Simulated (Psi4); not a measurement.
**[AgCl2]− (SMILES [Cl][Ag-][Cl]): DLPNO-MP2/def2-SVPD (density fitting, core potential, density fitting for correlation, pno convergence tight)**

What is the energy change on altering one bond length of [AgCl2]− at DLPNO-MP2/def2-SVPD (density fitting, core potential, density fitting for correlation, pno convergence tight)? 

The results are computed with Psi4 1.11.

1 further run of the same task is left out (it didn't finish).

## Step 1: The molecule

[AgCl2]− has 3 atoms, charge -1, and is taken as a singlet. SMILES: `[Cl][Ag-][Cl]`. Geometry: a GFN2-xTB relaxation, a rough one for these elements and not checked as a minimum.

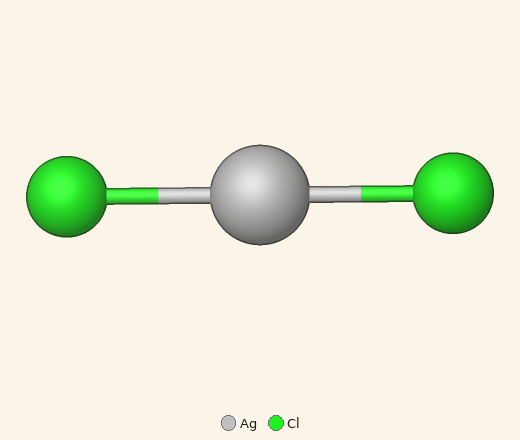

Viewed from a chosen angle; silver light grey, chlorine green.

## Step 2: A single-point energy at DLPNO-MP2/def2-SVPD (density fitting, core potential, density fitting for correlation, pno convergence tight)

The input, job.dat:

```
memory 1600 MB

molecule system {
  -1 1
  Ag     0.000080     0.000050     0.000040
  Cl    -0.016310    -0.020570     2.291760
  Cl     0.016230     0.020520    -2.291810
  symmetry c1
}

set {
  reference       rhf
  scf_type        df
  num_frozen_docc 10
  pno_convergence tight
}

e_tot = energy("dlpno-mp2/def2-SVPD")
print_variables()
```

On the command line:

```bash
psi4 -i job.dat -o job.out -n 1
```

job.out:

```text
[...]
    !!!  WARNING: ECP capability is in beta. Please check occupations closely.  !!!
[...]
  Running in c1 symmetry.
[...]
  Nuclear repulsion =  182.515915340064282
[...]
  Multiplicity = 1
[...]
  Nalpha       = 27
  Nbeta        = 27
[...]
    Number of basis functions: 88
[...]
   @DF-RHF iter   1: -1064.89813356090622   -6.84993e-01   3.93845e-03 DIIS/ADIIS
[...]
    Orbital Energies [Eh]
    ---------------------
    Doubly Occupied:
       1A   -104.573747     2A   -104.573710     3A    -10.332871
       4A    -10.332860     5A     -7.807154     6A     -7.807139
       7A     -7.805936     8A     -7.805936     9A     -7.805928
      10A     -7.805928    11A     -4.177434    12A     -2.629694
      13A     -2.624260    14A     -2.624260    15A     -0.850620
      16A     -0.840776    17A     -0.397400    18A     -0.377453
      19A     -0.377453    20A     -0.352695    21A     -0.352695
      22A     -0.265471    23A     -0.254376    24A     -0.254376
      25A     -0.225999    26A     -0.225999    27A     -0.225775
[...]
  @DF-RHF Final Energy: -1064.98755941644572
   => Energetics <=
    Nuclear Repulsion Energy =            182.5159153400642822
    One-Electron Energy =               -1907.5910576298701926
    Two-Electron Energy =                 660.0875828733601338
    Total Energy =                      -1064.9875594164457198
[...]
 Multipole Moments:
 ------------------------------------------------------------------------------------
     Multipole            Electronic (a.u.)      Nuclear  (a.u.)        Total (a.u.)
 ------------------------------------------------------------------------------------
 L = 1.  Multiply by 2.5417464519 to convert [e a0] to [Debye]
 Dipole X            :          0.0012461           -0.0011648            0.0000813
 Dipole Y            :          0.0035356           -0.0033049            0.0002307
 Dipole Z            :          0.0017669           -0.0015638            0.0002031
 Magnitude           :                                                    0.0003179
[...]
  @LMP2 iter  12:  -0.664810825634 -1.629e-08  8.233e-07
[...]
```

It took 14 s on 1 thread of AMD EPYC 7R43 (Zen 3), shared host; peak memory 0.45 GiB.

## Step 3: The distorted shape, same level

The input, job.in:

```
memory 1.6 GB

molecule system {
  -1 1
  Ag     0.011553     0.014484    -1.604183
  Cl    -0.016310    -0.020570     2.291760
  Cl     0.027703     0.034954    -3.896033
  units angstrom
  symmetry c1
}

set globals {
  reference       rhf
  scf_type        df
  num_frozen_docc 10
  pno_convergence tight
}

E = energy('dlpno-mp2/def2-SVPD')
```

On the command line:

```bash
psi4 -i job.in -o job.out -n 1
```

job.out:

```text
[...]
    !!!  WARNING: ECP capability is in beta. Please check occupations closely.  !!!
[...]
  Running in c1 symmetry.
[...]
  Nuclear repulsion =  143.157326111699035
[...]
  Multiplicity = 1
[...]
  Nalpha       = 27
  Nbeta        = 27
[...]
    Number of basis functions: 88
[...]
   @DF-RHF iter   1: -1064.85017215319431   -8.99179e-01   4.26775e-03 DIIS/ADIIS
[...]
    Orbital Energies [Eh]
    ---------------------
    Doubly Occupied:
       1A   -104.616963     2A   -104.521623     3A    -10.376119
       4A    -10.279373     5A     -7.850461     6A     -7.849023
       7A     -7.849023     8A     -7.752979     9A     -7.752734
      10A     -7.752734    11A     -4.248220    12A     -2.700421
      13A     -2.698623    14A     -2.698623    15A     -0.888588
      16A     -0.776727    17A     -0.447637    18A     -0.438026
      19A     -0.438026    20A     -0.428829    21A     -0.428829
      22A     -0.289910    23A     -0.283172    24A     -0.283172
      25A     -0.197244    26A     -0.195243    27A     -0.195243
[...]
  @DF-RHF Final Energy: -1064.95225830102572
   => Energetics <=
    Nuclear Repulsion Energy =            143.1573261116990352
    One-Electron Energy =               -1827.7440419491722423
    Two-Electron Energy =                 619.6344575364473712
    Total Energy =                      -1064.9522583010257222
[...]
 Multipole Moments:
 ------------------------------------------------------------------------------------
     Multipole            Electronic (a.u.)      Nuclear  (a.u.)        Total (a.u.)
 ------------------------------------------------------------------------------------
 L = 1.  Multiply by 2.5417464519 to convert [e a0] to [Debye]
 Dipole X            :          0.0012491           -0.0011648            0.0000843
 Dipole Y            :          0.0035422           -0.0033033            0.0002389
 Dipole Z            :        -22.9349442           19.7647675           -3.1701768
 Magnitude           :                                                    3.1701768
[...]
  @LMP2 iter  12:  -0.639112284756 -1.006e-08  4.621e-07
[...]
```

Wall time 12 s (1 thread of AMD EPYC 7R43 (Zen 3), shared host); peak memory 0.37 GiB.

## Step 4: Summary of results

At DLPNO-MP2/def2-SVPD (density fitting, core potential, density fitting for correlation, pno convergence tight), 10 core orbitals frozen:

```
                                                              quantity           value
                                             first shape: total energy  -1065.65237 Eh
                      first shape: HOMO energy (Hartree–Fock orbitals)        -6.14 eV
                      first shape: LUMO energy (Hartree–Fock orbitals)         5.18 eV
    first shape: HOMO–LUMO gap (to an unbound level, set by the basis)        11.32 eV
             first shape: correlation energy (10 core orbitals frozen)      -664.8 mEh
                                         distorted shape: total energy  -1065.59137 Eh
                  distorted shape: HOMO energy (Hartree–Fock orbitals)        -5.31 eV
                  distorted shape: LUMO energy (Hartree–Fock orbitals)         3.66 eV
distorted shape: HOMO–LUMO gap (to an unbound level, set by the basis)         8.97 eV
         distorted shape: correlation energy (10 core orbitals frozen)      -639.1 mEh
   energy change with the Ag1–Cl2 bond stretched from 2.292 to 3.896 Å        1.660 eV
```

**Reading.** With the Ag1–Cl2 bond stretched from 2.292 to 3.896 Å the energy rises by 1.66 eV (160 kJ/mol). The first shape isn't relaxed at this level, so the change isn't measured from a minimum.
